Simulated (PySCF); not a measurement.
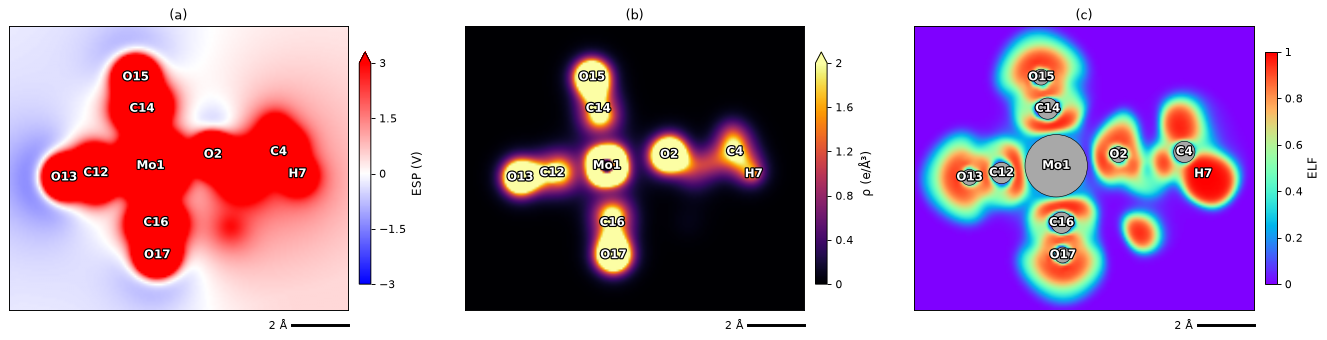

C₈H₆MoO₆ (Mo(OCMe2)(CO)5). (a) electrostatic potential; (b) electron density; (c) electron localisation function on the plane of atoms O2, Mo1 and C14. Grey discs cover the atomic cores in the ELF map.

Geometry: PBE0-D3(BJ)/def2-SVP; core potentials replace the inner electrons of Mo.

Method: CAM-B3LYP/def2-SVPD, SCF density, gas phase, scalar-relativistic core potentials on the heavy atoms (PySCF 2.14.0).

```tsv
atom	x (Å)	y (Å)	z (Å)
Mo	0.5671	-0.4085	-1.3635
O	0.3466	-0.3243	0.8700
C	-0.3738	0.2373	1.6847
C	-0.1916	-0.0342	3.1427
C	-1.4490	1.1854	1.2579
H	0.0787	0.9007	3.6605
H	-1.1428	-0.3731	3.5837
H	0.5895	-0.7873	3.2999
H	-2.2555	0.6068	0.7781
H	-1.0572	1.8721	0.4933
H	-1.8721	1.7510	2.0974
C	0.8457	-0.5833	-3.3004
O	1.0056	-0.6882	-4.4365
C	2.6027	-0.4739	-1.1021
O	3.7427	-0.5105	-1.0193
C	-1.4337	-0.3468	-1.7354
O	-2.5469	-0.3107	-2.0119
C	0.6711	1.6141	-1.5893
O	0.7340	2.7442	-1.7759
C	0.4918	-2.4557	-1.2377
O	0.4603	-3.5990	-1.2258
```

**Describe what can be read from this map.**

- Atoms in the plane: Mo, O, C and H.
- C–O (1.14 Å): ρ at the midpoint is about 4 e/Å³; the ELF peaks at about 0.85 between the atoms (a short, multiple covalent bond).
- C–Mo (1.96 Å): the density is about 0.89 e/Å³ at the midpoint; the ELF peaks at about 0.90 in the valence shell of C, 0.5 Å from its nucleus, and is about 0.20 at the midpoint.
- Mo–O (2.25 Å): ρ at the midpoint is about 0.35 e/Å³; the ELF peaks at about 0.90 in the valence shell of O, 0.6 Å from its nucleus, and drops to about 0.05 between the two atoms.
- C–H (1.10 Å): the density is about 1.9 e/Å³ at the midpoint; the ELF climbs to about 1 towards the hydrogen, as it does in any bond to H: a covalent bond by its length.
- C–Mo (2.04 Å): ρ is about 0.74 e/Å³ halfway; the ELF peaks at about 0.95 in the valence shell of C, 0.6 Å from its nucleus, and is about 0.15 at the midpoint.
- The ELF also peaks beside O17, O13 and O15, away from the bonds: lone-pair regions.
- Outside the dense part of the molecule the potential is most negative (−1.3 V) near O13.

Run time: the TDDFT CAM-B3LYP/def2-SVPD run behind this (21 atoms in its input) took 2.2 min of wall time on 2 threads of Intel Xeon 6975P-C, with a peak memory of 3.7 GiB. The host was shared with other jobs.
